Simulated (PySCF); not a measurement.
**SnH$_{3}$ (charge −1): single-point calculation**

SnH$_{3}$, charge −1, computed with QCISD(T)/SBKJC, RHF, core potentials sbkjc (PySCF 2.14.0).

A bond length was changed on purpose from its optimised value.

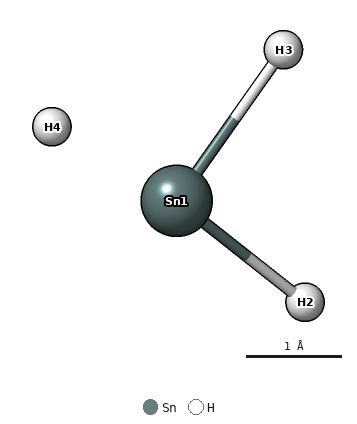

Figure 1. The structure (ball-and-stick view, seen at a tilt; atoms are numbered from 1 in the order of the input). Sticks mark near contacts. Bond lengths as drawn: H–Sn 1.95 Å.

Input (calc.py)
```python
from pyscf import gto, scf, cc

mol = gto.M(
    atom=[
    ('Sn', (0.412690, 0.710897, 1.317297)),
    ('H', (2.056860, 0.671567, 0.273977)),
    ('H', (-0.367790, 2.137677, 0.245217)),
    ('H', (-0.844540, -1.404640, -0.259610)),
],
    ecp={'Sn': 'sbkjc'},
    basis='sbkjc',
    max_memory=1860,
    charge=-1,
    verbose=4,
)

myscf = scf.RHF(mol)
myscf.conv_tol = 1e-10
myscf.kernel()
if not myscf.converged:
    myscf = myscf.newton().run(myscf.mo_coeff, myscf.mo_occ)

mycc = cc.QCISD(myscf)
mycc.kernel()
e_t = mycc.qcisd_t()
etot = mycc.e_tot + e_t
print('Final energy', etot)
```

Run on 1 thread of Arm Neoverse V1, 24 GiB of memory available, shared host.

Command:
```bash
OMP_NUM_THREADS=1 python calc.py
```

Log
```
PySCF version 2.14.0

[INPUT] num. atoms = 4
[INPUT] num. electrons = 8
[INPUT] charge = -1
[INPUT] spin (= nelec alpha-beta = 2S) = 0
[INPUT] symmetry False subgroup None
[INPUT] Mole.unit = angstrom
[INPUT] Symbol           X                Y                Z      unit          X                Y                Z       unit  Magmom
[INPUT]  1 Sn     0.412690000000   0.710897000000   1.317297000000 AA    0.779871074347   1.343400632775   2.489330554711 Bohr   0.0
[INPUT]  2 H      2.056860000000   0.671567000000   0.273977000000 AA    3.886902076573   1.269077704296   0.517741494430 Bohr   0.0
[INPUT]  3 H     -0.367790000000   2.137677000000   0.245217000000 AA   -0.695022371354   4.039624072782   0.463392971087 Bohr   0.0
[INPUT]  4 H     -0.844540000000  -1.404640000000  -0.259610000000 AA   -1.595949301240  -2.654384903609  -0.490591799198 Bohr   0.0

nuclear repulsion = 3.37772256556393
number of shells = 10
number of NR pGTOs = 29
number of NR cGTOs = 14
basis = sbkjc
ecp = {'Sn': 'sbkjc'}

******** <class 'pyscf.scf.hf.RHF'> ********
method = RHF
initial guess = minao
damping factor = 0
level_shift factor = 0
DIIS = <class 'pyscf.scf.diis.CDIIS'>
diis_start_cycle = 1
diis_space = 8
diis_damp = 0
SCF conv_tol = 1e-10
SCF conv_tol_grad = None
SCF max_cycles = 50
direct_scf = True
direct_scf_tol = 1e-13
Set gradient conv threshold to 1e-05
Initial guess from minao.
init E= -4.11956337978777
  HOMO = -0.161003391608698  LUMO = 0.00769150393226514  gap/eV = 4.59042
cycle= 1 E= -4.86848430104683  delta_E= -0.749  |g|= 0.185  |ddm|=  1.7
  HOMO = -0.0424381434808703  LUMO = 0.222981663239117  gap/eV = 7.22244
cycle= 2 E= -4.89527803616458  delta_E= -0.0268  |g|= 0.0356  |ddm|= 0.428
  HOMO = -0.0856368976079125  LUMO = 0.221742102694878  gap/eV = 8.36421
cycle= 3 E= -4.89641942221115  delta_E= -0.00114  |g|= 0.00965  |ddm|= 0.101
  HOMO = -0.0879478848241855  LUMO = 0.220194844554958  gap/eV = 8.38499
cycle= 4 E= -4.89658055046333  delta_E= -0.000161  |g|= 0.00306  |ddm|= 0.0397
  HOMO = -0.0878176306365075  LUMO = 0.220634087747599  gap/eV = 8.39340
cycle= 5 E= -4.89660219661642  delta_E= -2.16e-05  |g|= 0.000624  |ddm|= 0.0164
  HOMO = -0.0879941026406164  LUMO = 0.220646265160629  gap/eV = 8.39853
cycle= 6 E= -4.89660310081194  delta_E= -9.04e-07  |g|= 0.00014  |ddm|= 0.00281
  HOMO = -0.0879923743492268  LUMO = 0.220632321914375  gap/eV = 8.39811
cycle= 7 E= -4.89660314421444  delta_E= -4.34e-08  |g|= 1.33e-05  |ddm|= 0.000752
  HOMO = -0.0879975023683572  LUMO = 0.220634167883992  gap/eV = 8.39830
cycle= 8 E= -4.89660314449465  delta_E= -2.8e-10  |g|= 1.64e-06  |ddm|= 6.46e-05
  HOMO = -0.0879970484264843  LUMO = 0.220633660674807  gap/eV = 8.39827
cycle= 9 E= -4.89660314449884  delta_E= -4.19e-12  |g|= 2.57e-07  |ddm|= 8.08e-06
  HOMO = -0.0879970140548822  LUMO = 0.220633724751155  gap/eV = 8.39827
Extra cycle  E= -4.89660314449892  delta_E= -7.82e-14  |g|= 8.85e-08  |ddm|= 9.72e-07
converged SCF energy = -4.89660314449892

******** <class 'pyscf.cc.qcisd.QCISD'> ********
QCISD nocc = 4, nmo = 14
max_cycle = 50
direct = 0
conv_tol = 1e-07
conv_tol_normt = 1e-05
diis_space = 6
diis_start_cycle = 0
diis_start_energy_diff = 1e+09
Init t2, MP2 energy = -4.95691105169078  E_corr(MP2) -0.060307907191861
Init E_corr(QCISD) = -0.0603079071918687
cycle = 1  E_corr(QCISD) = -0.0785640838011175  dE = -0.0182561766  norm(t1,t2) = 0.0818968
cycle = 2  E_corr(QCISD) = -0.0865277496584335  dE = -0.00796366586  norm(t1,t2) = 0.0477533
cycle = 3  E_corr(QCISD) = -0.0959600892082004  dE = -0.00943233955  norm(t1,t2) = 0.0295162
cycle = 4  E_corr(QCISD) = -0.0955142113229664  dE = 0.000445877885  norm(t1,t2) = 0.00559789
cycle = 5  E_corr(QCISD) = -0.0955222426003196  dE = -8.03127735e-06  norm(t1,t2) = 0.00239339
cycle = 6  E_corr(QCISD) = -0.0956120046340788  dE = -8.97620338e-05  norm(t1,t2) = 0.00107146
cycle = 7  E_corr(QCISD) = -0.0955270114054732  dE = 8.49932286e-05  norm(t1,t2) = 0.000397456
cycle = 8  E_corr(QCISD) = -0.0955678488475044  dE = -4.0837442e-05  norm(t1,t2) = 0.000177011
cycle = 9  E_corr(QCISD) = -0.0955650183595686  dE = 2.83048794e-06  norm(t1,t2) = 3.71962e-05
cycle = 10  E_corr(QCISD) = -0.0955640848809706  dE = 9.33478598e-07  norm(t1,t2) = 1.41498e-05
cycle = 11  E_corr(QCISD) = -0.0955637495308189  dE = 3.35350152e-07  norm(t1,t2) = 4.28491e-06
cycle = 12  E_corr(QCISD) = -0.0955637961278003  dE = -4.65969815e-08  norm(t1,t2) = 1.5817e-06
QCISD converged
E(QCISD) = -4.99216694062672  E_corr = -0.09556379612780035
QCISD(T) correction = -0.00135176309300156
Final energy -4.9935187037197215
```

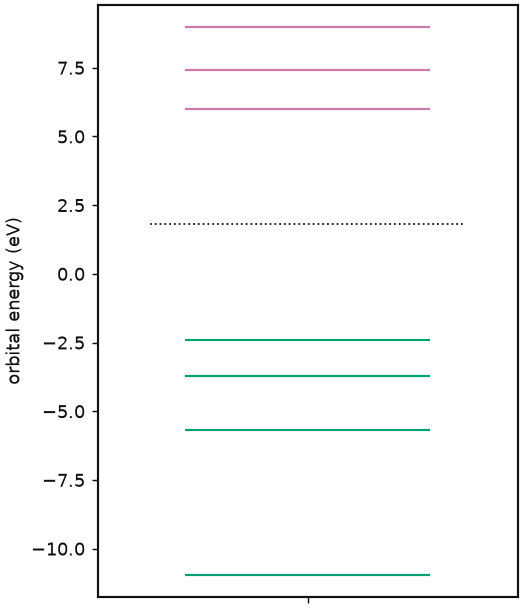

Figure 2. Orbital energies near the frontier (SCF reference); the dotted line parts filled from empty levels, and levels within 0.02 eV of each other stand side by side. Highest filled −2.39 eV, lowest empty 6.00 eV, 8.39 eV apart.

Results in brief

| quantity | value |
| --- | --- |
| outcome | converged |
| total energy | −4.993519 hartree |
| SCF energy | −4.896603 hartree |
| correlation energy | −0.096916 hartree |
| (T) correction | −0.001352 hartree |
| basis functions | 14 |
| T1 diagnostic | 0.041 |
| HOMO of the SCF reference | −2.39 eV |
| LUMO of the SCF reference | 6.00 eV |
| wall time | 0.82 s |
| peak memory | 0.13 GiB |

The record of the run, not the program, notes: dipole of an ion depends on the origin; large T1 diagnostic.
